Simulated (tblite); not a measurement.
# Geometry relaxation, with input and output: C7H10OSi (part 1 of 3)

System: C7H10OSi.
Method: GFN2-xTB geometry optimisation, gas phase (tblite 0.8.0).

It belongs to a series of runs on one base structure; here: constitutional isomer.

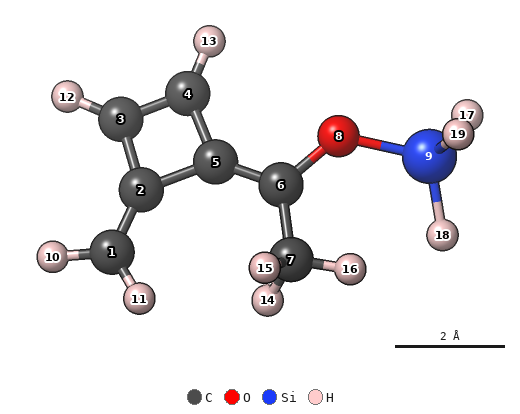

Fig. 1: The starting structure (ball-and-stick view, seen at a tilt; atoms are numbered from 1 in the order of the input).

## Results in brief

```csv
quantity,value
outcome,converged
total energy,−703.1349 eV
hardware,"1 CPU thread, shared host"
wall time,1.8 s
peak memory,0.18 GiB
```

## Input file
```
{"job": {"kind": "relax", "xc": "GFN2-xTB", "basis": "xTB"}, "charge": 0, "multiplicity": 1}
C     -2.744300    -0.858700    -0.091600
C     -2.077400     0.270400    -0.060600
C     -2.304800     1.700800    -0.075800
C     -1.025000     2.003700     0.002200
C     -0.656800     0.583300     0.055300
C      0.493800    -0.056100     0.132700
C      0.523700    -1.542600     0.144800
O      1.651000     0.713600     0.215500
Si     3.259500     0.194400    -0.061000
H     -3.842100    -0.771400    -0.164500
H     -2.341500    -1.843200    -0.055300
H     -3.236800     2.305400    -0.147700
H     -0.516900     2.946700     0.050100
H     -0.029300    -1.953900    -0.724300
H      0.063300    -1.975200     1.053200
H      1.580800    -1.850800     0.068600
H      4.001900     1.199900    -0.869300
H      3.303500    -1.109900    -0.759200
H      3.887700     0.052800     1.279300
```

The first line tells a small driver script what to run in tblite; the rest is the geometry in Å.

Launched with:
```bash
OMP_NUM_THREADS=1 python <driver script> task.json out
```

## The program's output
```
step      E/eV     max force
  0    -702.58520    3.662
  1    -702.77771    2.308
  2    -702.88395    0.811
  3    -702.93455    0.697
  4    -702.95973    0.531
  5    -702.97477    0.324
  6    -702.98449    0.352
  7    -703.00069    0.390
  8    -703.01027    0.402
  9    -703.01634    0.185
 10    -703.02043    0.199
 11    -703.02558    0.246
 12    -703.03249    0.270
 13    -703.03921    0.219
 14    -703.04380    0.133
 15    -703.04637    0.126
 16    -703.04867    0.162
 17    -703.05134    0.137
 18    -703.05357    0.124
 19    -703.05505    0.099
 20    -703.05613    0.073
 21    -703.05730    0.097
 22    -703.05880    0.131
 23    -703.06060    0.118
 24    -703.06241    0.094
 25    -703.06408    0.108
 26    -703.06568    0.097
 27    -703.06727    0.106
 28    -703.06868    0.074
 29    -703.06978    0.085
 30    -703.07073    0.082
 31    -703.07170    0.086
 32    -703.07276    0.082
 33    -703.07392    0.073
 34    -703.07517    0.088
 35    -703.07652    0.085
 36    -703.07787    0.077
 37    -703.07910    0.089
 38    -703.08029    0.104
 39    -703.08160    0.100
 40    -703.08293    0.112
 41    -703.08409    0.081
 42    -703.08506    0.084
 43    -703.08602    0.080
 44    -703.08716    0.099
 45    -703.08836    0.106
 46    -703.08934    0.075
 47    -703.09007    0.061
 48    -703.09072    0.069
 49    -703.09129    0.067
 50    -703.09179    0.064
 51    -703.09225    0.067
 52    -703.09282    0.053
 53    -703.09321    0.059
 54    -703.09370    0.046
 55    -703.09395    0.038
 56    -703.09415    0.036
 57    -703.09437    0.043
 58    -703.09471    0.043
 59    -703.09510    0.051
 60    -703.09555    0.060
 61    -703.09611    0.063
 62    -703.09698    0.106
 63    -703.09827    0.127
 64    -703.09972    0.098
 65    -703.10072    0.061
 66    -703.10128    0.058
 67    -703.10173    0.060
 68    -703.10215    0.062
 69    -703.10248    0.054
 70    -703.10284    0.050
 71    -703.10325    0.049
 72    -703.10374    0.047
 73    -703.10395    0.034
 74    -703.10417    0.034
 75    -703.10436    0.029
 76    -703.10458    0.033
 77    -703.10474    0.030
 78    -703.10486    0.024
 79    -703.10499    0.033
 80    -703.10518    0.046
 81    -703.10542    0.047
 82    -703.10560    0.032
 83    -703.10568    0.017
 84    -703.10572    0.016
 85    -703.10578    0.018
 86    -703.10585    0.022
 87    -703.10593    0.023
 88    -703.10603    0.026
 89    -703.10612    0.022
 90    -703.10623    0.020
 91    -703.10633    0.021
 92    -703.10646    0.030
 93    -703.10663    0.038
 94    -703.10689    0.047
 95    -703.10726    0.054
 96    -703.10798    0.071
 97    -703.10872    0.070
 98    -703.10958    0.106
 99    -703.11082    0.104
100    -703.11247    0.115
101    -703.11488    0.160
102    -703.11545    0.060
103    -703.11648    0.087
104    -703.11751    0.161
105    -703.11863    0.118
106    -703.12096    0.089
107    -703.12243    0.082
108    -703.12343    0.086
109    -703.12402    0.137
110    -703.12453    0.130
111    -703.12601    0.085
112    -703.12710    0.094
113    -703.12809    0.104
114    -703.12884    0.111
115    -703.12996    0.102
116    -703.13116    0.135
117    -703.13195    0.165
118    -703.13339    0.074
119    -703.13386    0.053
120    -703.13413    0.026
121    -703.13420    0.036
122    -703.13428    0.023
123    -703.13436    0.021
124    -703.13441    0.020
125    -703.13447    0.017
126    -703.13452    0.019
127    -703.13458    0.017
128    -703.13463    0.015
129    -703.13466    0.012
130    -703.13469    0.011
131    -703.13472    0.012
132    -703.13475    0.013
133    -703.13478    0.013
134    -703.13481    0.012
135    -703.13483    0.014
136    -703.13486    0.015
137    -703.13488    0.011
138    -703.13489    0.008
```

## Trajectory as extended XYZ (Å, eV, eV/Å), 26 of the 139 frames kept, from step=0 to step=138
```
19
Properties=species:S:1:pos:R:3:forces:R:3 step=0 energy=-702.58520
C    -2.7443   -0.8587   -0.0916   -1.9040   0.2570  -0.1360
C    -2.0774    0.2704   -0.0606    0.2700  -0.8880   0.1910
C    -2.3048    1.7008   -0.0758   -3.4700   1.1180  -0.3460
C    -1.0250    2.0037    0.0022    1.2740   0.7320   0.2350
C    -0.6568    0.5833    0.0553    1.0250   0.8750  -0.0960
C     0.4938   -0.0561    0.1327    0.8720   0.3890   0.1390
C     0.5237   -1.5426    0.1448    0.5180  -0.8290  -0.2150
O     1.6510    0.7136    0.2155    1.1160  -1.5920  -0.5250
Si    3.2595    0.1944   -0.0610   -0.8580   0.6120   0.4340
H    -3.8421   -0.7714   -0.1645    0.5930  -0.3450   0.0180
H    -2.3415   -1.8432   -0.0553    0.2360  -0.1590   0.0290
H    -3.2368    2.3054   -0.1477    0.8590  -0.6010   0.0600
H    -0.5169    2.9467    0.0501    0.2830  -0.1010  -0.0140
H    -0.0293   -1.9539   -0.7243    0.3390   0.2980   0.4390
H     0.0633   -1.9752    1.0532    0.3320   0.3540  -0.3720
H     1.5808   -1.8508    0.0686   -0.7100  -0.2230   0.1970
H     4.0019    1.1999   -0.8693   -0.5650  -0.2580   0.2870
H     3.3035   -1.1099   -0.7592    0.0550   0.3300   0.0410
H     3.8877    0.0528    1.2793   -0.2640   0.0330  -0.3660
19
Properties=species:S:1:pos:R:3:forces:R:3 step=6 energy=-702.98449
C    -2.7857   -0.8447   -0.0934    0.0280   0.0060   0.0180
C    -2.0601    0.2603   -0.0466   -0.1750   0.0880  -0.0180
C    -2.3542    1.7089   -0.0833    0.2200   0.0870   0.0530
C    -1.0438    2.0349    0.0114   -0.0490  -0.0370  -0.0210
C    -0.6170    0.6323    0.0499   -0.0970  -0.0170   0.0300
C     0.5230   -0.0502    0.1297    0.1270  -0.0580  -0.0760
C     0.5427   -1.5489    0.1384   -0.0240  -0.1280  -0.0090
O     1.7076    0.6101    0.1795    0.0930   0.0570  -0.0520
Si    3.2618    0.1932   -0.0462   -0.0800  -0.0070   0.0650
H    -3.8619   -0.7998   -0.1683    0.0790   0.0050  -0.0030
H    -2.3449   -1.8277   -0.0537   -0.0430   0.0740   0.0090
H    -3.2502    2.2939   -0.1505   -0.0940  -0.0960  -0.0160
H    -0.4875    2.9512    0.0487   -0.0140   0.0400  -0.0100
H    -0.0117   -1.9364   -0.7134    0.0030   0.0040  -0.0350
H     0.0854   -1.9470    1.0423   -0.0200   0.0790   0.0530
H     1.5659   -1.9022    0.0850   -0.0500  -0.0970   0.0370
H     3.9343    1.1969   -0.8468   -0.1600   0.2390  -0.0540
H     3.3196   -1.0722   -0.7559    0.1950  -0.2270  -0.1860
H     3.8667    0.0567    1.2657    0.0620  -0.0150   0.2150
19
Properties=species:S:1:pos:R:3:forces:R:3 step=11 energy=-703.02558
C    -2.7890   -0.8307   -0.0895   -0.0170   0.0360   0.0020
C    -2.0667    0.2766   -0.0415    0.1300  -0.1480   0.0170
C    -2.3466    1.7222   -0.0763   -0.0930  -0.0270  -0.0160
C    -1.0361    2.0397    0.0119    0.0920   0.0030   0.0010
C    -0.6106    0.6304    0.0535   -0.0420   0.0070  -0.0150
C     0.5348   -0.0583    0.1116   -0.1770   0.0800   0.0050
C     0.5407   -1.5599    0.1364   -0.0150   0.0050  -0.0010
O     1.7220    0.5933    0.1517   -0.0500  -0.0060  -0.0520
Si    3.2777    0.1758   -0.0395    0.0880  -0.1380  -0.0610
H    -3.8647   -0.8015   -0.1712    0.0550   0.0680   0.0100
H    -2.3471   -1.8106   -0.0492    0.0250   0.0040   0.0100
H    -3.2700    2.2693   -0.1542    0.1320   0.0100   0.0210
H    -0.4832    2.9603    0.0448   -0.0070  -0.0240  -0.0090
H    -0.0113   -1.9401   -0.7193   -0.0500  -0.0640   0.0250
H     0.0779   -1.9202    1.0520   -0.1020  -0.0230   0.0010
H     1.5528   -1.9455    0.0987    0.0210   0.0160   0.0020
H     3.8546    1.2492   -0.8379   -0.0740   0.0510   0.0630
H     3.3870   -1.0938   -0.7885    0.1270   0.1770   0.1140
H     3.8679    0.0530    1.2989   -0.0460  -0.0250  -0.1170
19
Properties=species:S:1:pos:R:3:forces:R:3 step=17 energy=-703.05134
C    -2.7810   -0.8274   -0.0832    0.0000  -0.0260   0.0060
C    -2.0525    0.2720   -0.0342    0.0140   0.0320   0.0200
C    -2.3360    1.7155   -0.0735    0.0230   0.0490  -0.0040
C    -1.0264    2.0385    0.0078    0.0250  -0.0160  -0.0010
C    -0.6075    0.6302    0.0536    0.0680  -0.0220  -0.0190
C     0.5268   -0.0698    0.0966    0.0670  -0.0950   0.0110
C     0.5202   -1.5720    0.1401   -0.0390  -0.0110   0.0060
O     1.7197    0.5645    0.1001   -0.0250  -0.0170  -0.0370
Si    3.2845    0.1704   -0.0505   -0.0270   0.1260   0.0340
H    -3.8510   -0.7705   -0.1677   -0.0970  -0.0260   0.0060
H    -2.3457   -1.8081   -0.0411   -0.0090  -0.0650   0.0050
H    -3.2482    2.2683   -0.1488   -0.1020   0.0910  -0.0020
H    -0.4780    2.9601    0.0365    0.0300   0.0030  -0.0130
H    -0.0304   -1.9687   -0.7103    0.0080  -0.0130  -0.0060
H     0.0318   -1.9106    1.0527    0.0170  -0.0330  -0.0090
H     1.5349   -1.9593    0.1155   -0.0600   0.0140   0.0350
H     3.7685    1.3159   -0.8007    0.0790   0.0540   0.0040
H     3.5045   -1.0731   -0.7883    0.0300  -0.0390  -0.0570
H     3.8559    0.0333    1.2880   -0.0010  -0.0070   0.0210
19
Properties=species:S:1:pos:R:3:forces:R:3 step=22 energy=-703.05880
C    -2.7837   -0.8282   -0.0783   -0.0280   0.0290   0.0120
C    -2.0530    0.2731   -0.0282   -0.0790   0.0260  -0.0230
C    -2.3320    1.7244   -0.0730    0.0160  -0.0450   0.0220
C    -1.0176    2.0366    0.0031   -0.0340  -0.0130  -0.0270
C    -0.6044    0.6254    0.0487   -0.0650  -0.0110   0.0170
C     0.5242   -0.0855    0.0914   -0.0230   0.0430  -0.0310
C     0.5051   -1.5852    0.1436    0.0290  -0.0040   0.0070
O     1.7172    0.5466    0.0688    0.0190   0.0070  -0.0120
Si    3.2918    0.1899   -0.0556    0.0050  -0.0130  -0.0110
H    -3.8579   -0.7714   -0.1612    0.0320  -0.0080   0.0190
H    -2.3566   -1.8169   -0.0372   -0.0200   0.0870   0.0030
H    -3.2466    2.2878   -0.1446    0.1190  -0.0540   0.0130
H    -0.4633    2.9567    0.0280    0.0060  -0.0430  -0.0190
H    -0.0369   -1.9844   -0.7114    0.0140  -0.0150   0.0120
H     0.0154   -1.9233    1.0548   -0.0330  -0.0070  -0.0050
H     1.5198   -1.9666    0.1330    0.0360  -0.0540  -0.0070
H     3.7703    1.3571   -0.7828    0.0300  -0.0190   0.0530
H     3.5501   -1.0529   -0.7951   -0.0080   0.0600  -0.0300
H     3.8484    0.0261    1.2885   -0.0150   0.0350   0.0070
19
Properties=species:S:1:pos:R:3:forces:R:3 step=28 energy=-703.06868
C    -2.8088   -0.8155   -0.0640   -0.0060  -0.0230   0.0040
C    -2.0695    0.2784   -0.0207    0.0410  -0.0470   0.0400
C    -2.3201    1.7285   -0.0652   -0.0160   0.0350  -0.0250
C    -1.0020    2.0199   -0.0137    0.0460   0.0000   0.0170
C    -0.6114    0.6041    0.0431    0.0170  -0.0210  -0.0450
C     0.5182   -0.1082    0.0696   -0.0090  -0.0190   0.0210
C     0.4970   -1.6084    0.1498    0.0060  -0.0330  -0.0300
O     1.7107    0.5255    0.0114   -0.0150   0.0210   0.0020
Si    3.2978    0.2151   -0.0594    0.0000  -0.0460  -0.0060
H    -3.8820   -0.7726   -0.1404   -0.0190   0.0590   0.0180
H    -2.3732   -1.7969   -0.0275    0.0070  -0.0600   0.0070
H    -3.2176    2.3091   -0.1325   -0.0590   0.0320   0.0070
H    -0.4342    2.9296   -0.0002    0.0450   0.0150  -0.0270
H    -0.0334   -2.0179   -0.7067    0.0110  -0.0250  -0.0590
H    -0.0216   -1.9371    1.0493    0.0300   0.0470   0.0160
H     1.5073   -2.0049    0.1597    0.0250   0.0220   0.0180
H     3.7896    1.4146   -0.7214   -0.0270   0.0030   0.0280
H     3.6183   -0.9914   -0.8336   -0.0410   0.0380  -0.0020
H     3.8249    0.0375    1.2950   -0.0350   0.0010   0.0160
19
Properties=species:S:1:pos:R:3:forces:R:3 step=33 energy=-703.07392
C    -2.8193   -0.8136   -0.0518    0.0110   0.0250   0.0170
C    -2.0728    0.2764   -0.0103    0.0180   0.0240  -0.0430
C    -2.3113    1.7328   -0.0640    0.0230  -0.0270   0.0350
C    -0.9879    2.0096   -0.0234   -0.0150  -0.0100  -0.0460
C    -0.6131    0.5886    0.0311    0.0170   0.0240   0.0210
C     0.5148   -0.1264    0.0546    0.0170   0.0140  -0.0450
C     0.4977   -1.6272    0.1436    0.0030   0.0570   0.0080
O     1.7020    0.5152   -0.0196    0.0010  -0.0030   0.0070
Si    3.2932    0.2229   -0.0580   -0.0160   0.0460   0.0290
H    -3.8928   -0.7498   -0.1195    0.0060  -0.0160   0.0220
H    -2.3877   -1.7995   -0.0192   -0.0590   0.0190   0.0050
H    -3.2072    2.3225   -0.1216    0.0360  -0.0220   0.0090
H    -0.4040    2.9116   -0.0278   -0.0130  -0.0370  -0.0160
H    -0.0217   -2.0454   -0.7186    0.0570  -0.0140   0.0440
H    -0.0327   -1.9275    1.0467    0.0210  -0.0510  -0.0430
H     1.5106   -2.0197    0.1791   -0.0300   0.0280  -0.0110
H     3.7832    1.4465   -0.6720   -0.0220   0.0340  -0.0050
H     3.6436   -0.9498   -0.8614   -0.0260  -0.0440  -0.0100
H     3.7957    0.0420    1.3046   -0.0290  -0.0500   0.0220
19
Properties=species:S:1:pos:R:3:forces:R:3 step=39 energy=-703.08160
C    -2.8374   -0.8021   -0.0264   -0.0260  -0.0110   0.0000
C    -2.0696    0.2731   -0.0067   -0.0910   0.0380   0.0150
C    -2.2934    1.7328   -0.0554    0.0020  -0.0100  -0.0340
C    -0.9661    1.9920   -0.0555   -0.0300   0.0250   0.0030
C    -0.6093    0.5705    0.0082   -0.0490  -0.0090  -0.0480
C     0.5165   -0.1435    0.0203    0.0010   0.0090   0.0560
C     0.5090   -1.6388    0.1354    0.0390  -0.0480   0.0030
O     1.6922    0.5143   -0.0576    0.0180   0.0130  -0.0270
Si    3.2853    0.2439   -0.0486    0.0160   0.0150  -0.0030
H    -3.9107   -0.7178   -0.0724   -0.0020   0.0130   0.0220
H    -2.4357   -1.8002   -0.0037    0.0110   0.0170   0.0060
H    -3.1822    2.3347   -0.0979    0.0360  -0.0310   0.0180
H    -0.3623    2.8781   -0.0811   -0.0150   0.0450  -0.0160
H     0.0231   -2.0911   -0.7263   -0.0140   0.0240  -0.0540
H    -0.0384   -1.9393    1.0265   -0.0060  -0.0030   0.0160
H     1.5223   -2.0177    0.2008    0.0950  -0.0090   0.0160
H     3.7672    1.5025   -0.6011   -0.0110  -0.0250   0.0200
H     3.6463   -0.8992   -0.8940    0.0200   0.0020   0.0380
H     3.7333    0.0172    1.3282    0.0060  -0.0540  -0.0300
19
Properties=species:S:1:pos:R:3:forces:R:3 step=44 energy=-703.08716
C    -2.8596   -0.7914   -0.0063   -0.0050   0.0180   0.0090
C    -2.0801    0.2757   -0.0047    0.0610  -0.0480  -0.0100
C    -2.2823    1.7341   -0.0578   -0.0370   0.0300   0.0090
C    -0.9543    1.9820   -0.0834    0.0110  -0.0270  -0.0200
C    -0.6136    0.5536   -0.0198    0.0210  -0.0040   0.0240
C     0.5162   -0.1562    0.0082   -0.0170   0.0010  -0.0370
C     0.5317   -1.6537    0.1310   -0.0150   0.0400  -0.0070
O     1.6839    0.5153   -0.0939   -0.0280   0.0100   0.0110
Si    3.2781    0.2594   -0.0406   -0.0220  -0.0640  -0.0080
H    -3.9318   -0.6923   -0.0283   -0.0220  -0.0040   0.0140
H    -2.4671   -1.7928    0.0108    0.0110   0.0030   0.0080
H    -3.1641    2.3407   -0.0746   -0.0750   0.0650  -0.0050
H    -0.3455    2.8657   -0.1267   -0.0290  -0.0180  -0.0120
H     0.0623   -2.1102   -0.7405    0.0690   0.0180  -0.0020
H    -0.0384   -1.9534    1.0092    0.0530  -0.0180   0.0010
H     1.5537   -2.0149    0.2202   -0.0670   0.0160   0.0010
H     3.7499    1.5394   -0.5435    0.0200  -0.0060   0.0170
H     3.6600   -0.8645   -0.9016    0.0460   0.0060   0.0040
H     3.6912   -0.0272    1.3348    0.0250  -0.0160   0.0020
19
Properties=species:S:1:pos:R:3:forces:R:3 step=50 energy=-703.09179
C    -2.8790   -0.7822    0.0149    0.0110  -0.0120   0.0160
C    -2.0882    0.2758   -0.0030   -0.0320   0.0330  -0.0020
C    -2.2867    1.7379   -0.0593    0.0090  -0.0070   0.0150
C    -0.9567    1.9730   -0.1120   -0.0090   0.0240  -0.0030
C    -0.6209    0.5442   -0.0408   -0.0140   0.0220  -0.0020
C     0.5129   -0.1595   -0.0115   -0.0120   0.0090   0.0440
C     0.5503   -1.6547    0.1242    0.0100   0.0170  -0.0210
O     1.6754    0.5236   -0.1150   -0.0120  -0.0400  -0.0050
Si    3.2672    0.2550   -0.0326    0.0040   0.0070   0.0250
H    -3.9509   -0.6711    0.0162    0.0060  -0.0190   0.0020
H    -2.4916   -1.7858    0.0274   -0.0110  -0.0100   0.0110
H    -3.1635    2.3582   -0.0572    0.0230  -0.0380  -0.0130
H    -0.3433    2.8516   -0.1723   -0.0080   0.0090  -0.0130
H     0.1201   -2.1199   -0.7613   -0.0230  -0.0240   0.0090
H    -0.0212   -1.9716    0.9957   -0.0210   0.0300  -0.0520
H     1.5740   -1.9998    0.2344    0.0280   0.0310   0.0040
H     3.7435    1.5508   -0.4851    0.0320   0.0100   0.0070
H     3.6837   -0.8416   -0.9077    0.0190  -0.0330  -0.0450
H     3.6652   -0.0745    1.3376    0.0000  -0.0080   0.0220
19
Properties=species:S:1:pos:R:3:forces:R:3 step=55 energy=-703.09395
C    -2.8876   -0.7788    0.0313    0.0020   0.0010   0.0030
C    -2.0955    0.2784    0.0016    0.0170  -0.0110   0.0050
C    -2.2889    1.7405   -0.0568   -0.0020  -0.0130  -0.0110
C    -0.9594    1.9723   -0.1265    0.0070   0.0000   0.0000
C    -0.6263    0.5432   -0.0513    0.0160  -0.0010   0.0170
C     0.5086   -0.1594   -0.0186    0.0100  -0.0020  -0.0210
C     0.5596   -1.6533    0.1158   -0.0180  -0.0090  -0.0020
O     1.6739    0.5191   -0.1263    0.0040   0.0110  -0.0080
Si    3.2659    0.2499   -0.0270    0.0040  -0.0010  -0.0040
H    -3.9594   -0.6670    0.0413    0.0010  -0.0020   0.0060
H    -2.5071   -1.7854    0.0408    0.0180   0.0090   0.0130
H    -3.1633    2.3625   -0.0530   -0.0090  -0.0160  -0.0030
H    -0.3430    2.8473   -0.2020   -0.0110   0.0220  -0.0040
H     0.1461   -2.1332   -0.7697    0.0000   0.0140  -0.0350
H    -0.0239   -1.9748    0.9755   -0.0180   0.0070   0.0200
H     1.5884   -1.9790    0.2419   -0.0140  -0.0010   0.0120
H     3.7508    1.5543   -0.4465    0.0160   0.0020   0.0050
H     3.7020   -0.8282   -0.9215   -0.0140   0.0090   0.0040
H     3.6492   -0.0993    1.3435   -0.0090  -0.0170   0.0040
19
Properties=species:S:1:pos:R:3:forces:R:3 step=61 energy=-703.09611
C    -2.8825   -0.7804    0.0449    0.0260  -0.0070   0.0110
C    -2.0905    0.2769    0.0085    0.0130  -0.0070  -0.0010
C    -2.2934    1.7346   -0.0623   -0.0120   0.0350   0.0120
C    -0.9665    1.9796   -0.1314    0.0090  -0.0200  -0.0020
C    -0.6224    0.5526   -0.0456   -0.0080  -0.0180  -0.0350
C     0.5106   -0.1529   -0.0269    0.0070   0.0200   0.0300
C     0.5545   -1.6475    0.1070    0.0180   0.0310   0.0040
O     1.6797    0.5195   -0.1335    0.0080   0.0240  -0.0200
Si    3.2700    0.2421   -0.0221    0.0060  -0.0210  -0.0180
H    -3.9554   -0.6724    0.0561    0.0360   0.0060  -0.0010
H    -2.4968   -1.7841    0.0610    0.0070  -0.0280   0.0140
H    -3.1737    2.3453   -0.0607   -0.0520   0.0330  -0.0120
H    -0.3636    2.8635   -0.2184    0.0000  -0.0130   0.0080
H     0.1592   -2.1240   -0.7907    0.0110   0.0160   0.0500
H    -0.0396   -1.9662    0.9622   -0.0080  -0.0020  -0.0590
H     1.5842   -1.9638    0.2511   -0.0320  -0.0530   0.0000
H     3.7731    1.5451   -0.4256   -0.0030  -0.0050   0.0170
H     3.7037   -0.8283   -0.9281   -0.0130   0.0120   0.0120
H     3.6398   -0.1303    1.3469   -0.0130  -0.0050  -0.0100
```

Hardware: one thread of Arm Neoverse N1. The machine was shared with other jobs.
